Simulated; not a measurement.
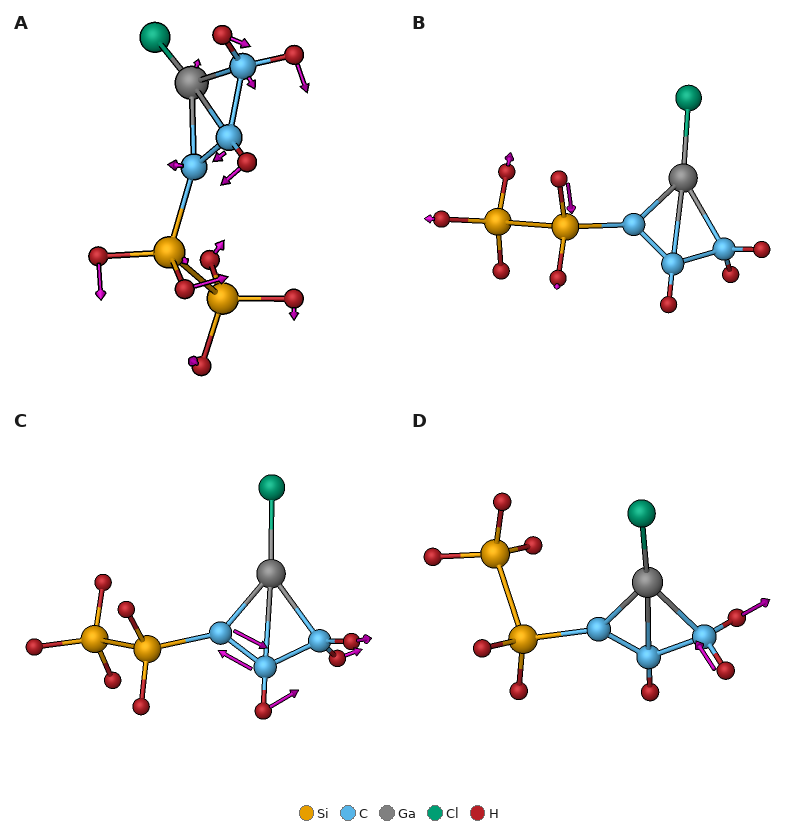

4 normal modes of one molecule or complex, as arrows. Harmonic vibrations computed with RKS PBE0-D4/def2-TZVP at a stationary point of the same level.

### Match the panels to the wavenumbers 168 cm⁻¹, 1584 cm⁻¹, 2204 cm⁻¹, 3121 cm⁻¹.

A: 168 cm⁻¹, angle bending
B: 2204 cm⁻¹, Si–H stretching
C: 1584 cm⁻¹
D: 3121 cm⁻¹, out-of-phase stretching of 2 C–H bonds

Cost: the PBE0-D4/def2-TZVP vibrational analysis behind this took 1.9 min of wall time on one NVIDIA H100 GPU, with 2 threads of AMD EPYC 7R13. Shared host and GPU; development build.
